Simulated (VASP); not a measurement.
# Interfaces in ZrC/BP/ZrC, part 3 of 3

Wanted: work functions of both faces and the states inside the barrier.

VASP 6.6.1; PBE; plane waves and PAW (C, Zr_sv, P, B).

So far. Step 2 (Relaxing the slab): The run ended after 30 ionic steps, 2.395 eV below its first step, once the forces on the free atoms met EDIFFG = -0.03.

### Step 3. Potential and states of the slab (continued)

The planar average of the electrostatic potential oscillates, so the rows of the table below give means over windows of 2.5 Å about each position, cut where the curve ends. Its maxima inside the range that stand out by 2 % of the span (Å: eV): 10.5: -1.17, 13.8: 1.90, 16.4: 1.39, 19.1: 1.45, 21.7: 1.78, 24.8: -0.985. Its minima: 9.4: -16.5, 12.2: -17.1, 15.1: -15.9, 17.7: -16.5, 20.3: -17.5, 23.2: -16.9, 26.0: -16.5.

Zero at the Fermi level. Table of planar average of the electrostatic potential by height; means over each step:

| height (Å) | planar average of the electrostatic potential (eV) |
| --- | --- |
| 0.0 | 6.16 |
| 2.5 | 6.16 |
| 5.0 | 6.16 |
| 7.5 | 2.64 |
| 10.0 | -9.52 |
| 12.5 | -9.46 |
| 15.0 | -6.71 |
| 17.5 | -6.99 |
| 20.0 | -6.98 |
| 22.5 | -7.52 |
| 25.0 | -8.91 |
| 27.5 | -0.502 |
| 30.0 | 6.18 |
| 32.5 | 6.19 |
| 35.0 | 6.19 |

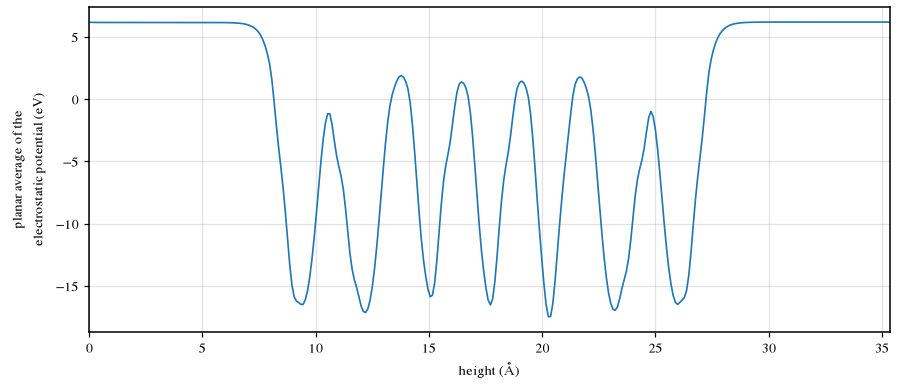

Planar average of the electrostatic potential, plotted against height.

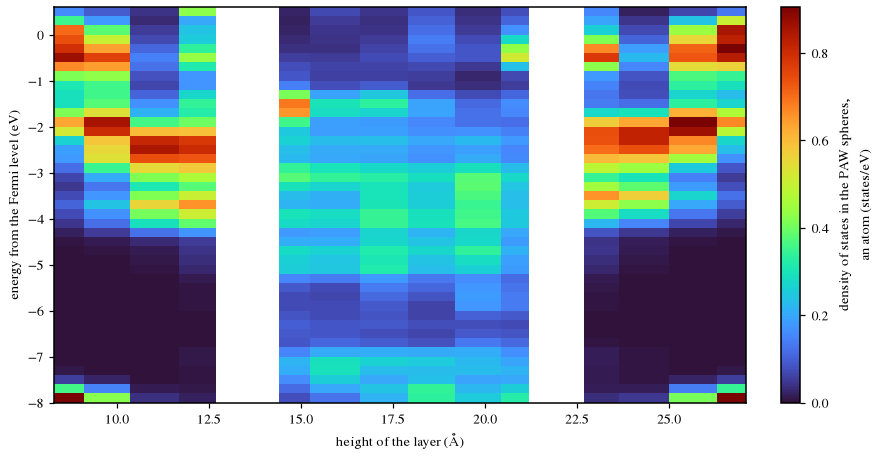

Density of states in the PAW spheres, an atom over height of the layer and energy from the Fermi level.

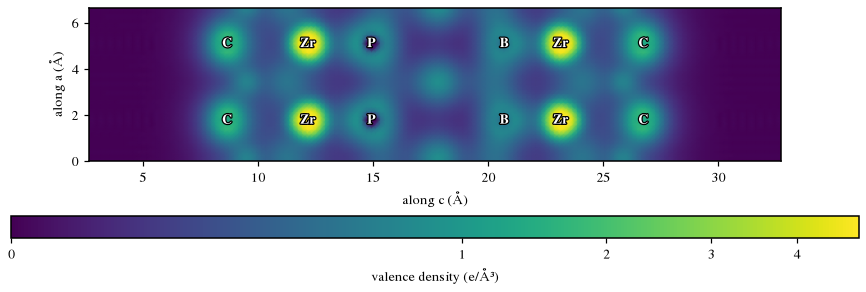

Valence density in the ca plane at fractional y = 0.000, with atoms of C and Zr and P and B within 0.2 Å of it. It is the smooth field of the valence electrons, not physical close to the nuclei. The map starts off the cell's origin, so that atoms lie inside it. The colour scale is stretched toward low values. The far vacuum is left out of the map.

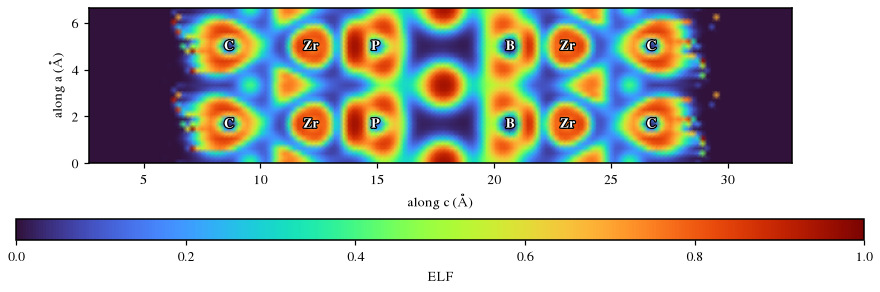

ELF in the ca plane at fractional y = 0.000, with atoms of C and Zr and P and B within 0.2 Å of it. It is the smooth field of the valence electrons, not physical close to the nuclei. The map starts off the cell's origin, so that atoms lie inside it. The far vacuum is left out of the map.

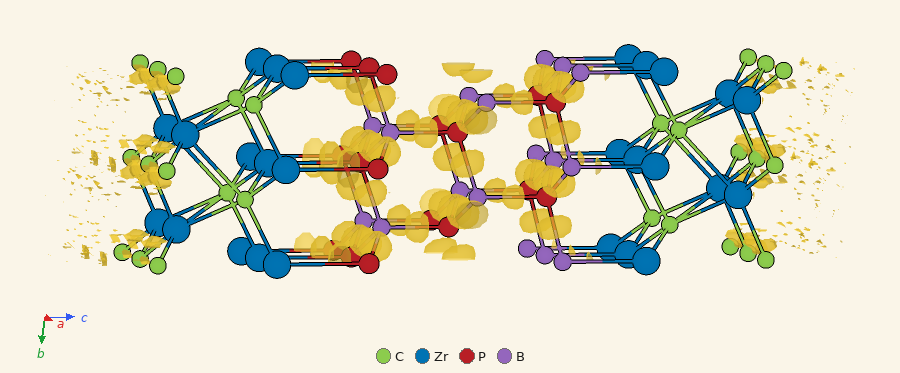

Surface of ELF = 0.85. 2×2×1 cells are drawn. Bonds to atoms that aren't drawn are left out.

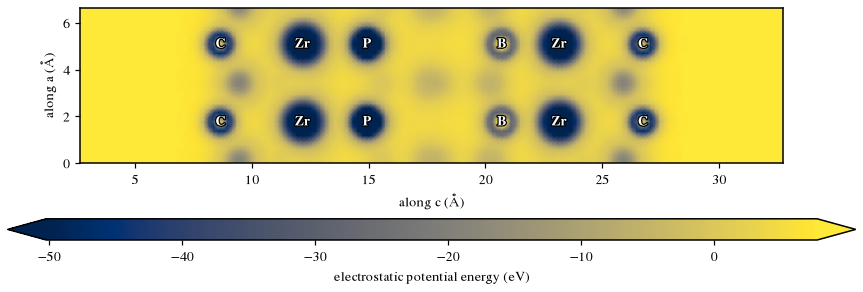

Electrostatic potential energy in the ca plane at fractional y = 0.000, with atoms of C and Zr and P and B within 0.2 Å of it. With pseudopotentials it is smooth inside the atoms' cores, unlike the true potential. The map starts off the cell's origin, so that atoms lie inside it. The far vacuum is left out of the map.

The map of layer states is cut here 0.5 eV above the Fermi level, so it leaves out the states above that.

The vacuum level lies 6.19 eV above the Fermi level at the upper face; the two faces differ by 0.03 eV, the step that the slab's dipole of 0.002 e·Å makes.

The program found no field-free point at its default tolerance, but its printed level agrees with the flat part of the planar average.

On this mesh the fine structure of the density of states is sampling noise, and high empty states may be cut by the number of bands.

### Step 4. Putting the energies together

This step: slab, PBE; plane waves and PAW (VASP 6.6.1).

No new run; the numbers come from the runs before.

### Step 5. Results

| Quantity | Value |
| --- | --- |
| work function of the clean slab | 6.19 eV |
| work function of the lower face | 6.15 eV |

What this shows: The work function is 6.19 eV at the upper face and 6.15 eV at the lower. At the Fermi level the layers hold between 0.029 and 0.83 states/eV an atom; the least lies at a height of 14.9 Å. The atom that ends on top (C) moved inwards by 0.69 Å, counted from the mean of all atoms. The cell in the plane was kept as given and was not relaxed here.

Measured cost of this study's runs, whether or not they are used above (VASP, PBE, Zr4B3P3C4, 14 atoms, k-mesh 9×9×1, cutoff 400 eV), all on 4 MPI ranks of AMD EPYC 7R43 (Zen 3), shared host:

| run | wall time |
| --- | --- |
| relaxation of atoms | 18 min |
| SCF and DOS | 2 min |

[Hosts, paths, dates, database ids (printed as entryN), source tags and the programs' standing remarks are cut or masked in the printed files.]

[Runs that stopped without an error message from VASP are left out.]

[In band tables of VASP the shares of atoms and orbitals are scaled to a sum of 1 inside the atoms' spheres.]
